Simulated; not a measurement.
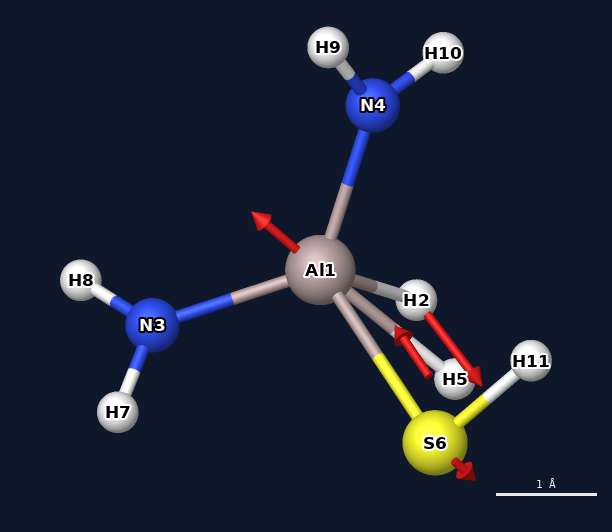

Arrows show the forces on the atoms, 0.8 Å of arrow for 1 eV/Å; forces under a tenth of the largest aren't drawn. Level of theory: PBE0-D4/def2-SVP.

Q: On which atom is the force largest, and how large is it?

A: On H2: 1.20 eV/Å.

List the force components in the frame of the picture (x right, y up, z towards the viewer), in eV/Å.

```csv
atom,Fx,Fy,Fz
Al1,−0.58,0.49,0.21
H2,0.69,−0.91,0.35
N3,−0.01,0.00,0.00
N4,0.01,0.01,−0.02
H5,−0.43,0.64,−0.39
S6,0.28,−0.26,−0.19
H7,0.01,0.00,−0.01
H8,0.01,0.00,0.01
H9,0.00,0.01,0.01
H10,−0.01,0.00,0.01
H11,0.03,0.02,0.02
```

Cost: the PBE0-D4/def2-SVP run behind this (11 atoms in its input) took 56 s of wall time on 4 threads of Arm Neoverse V1. The host was shared with other jobs. The program was a development build.
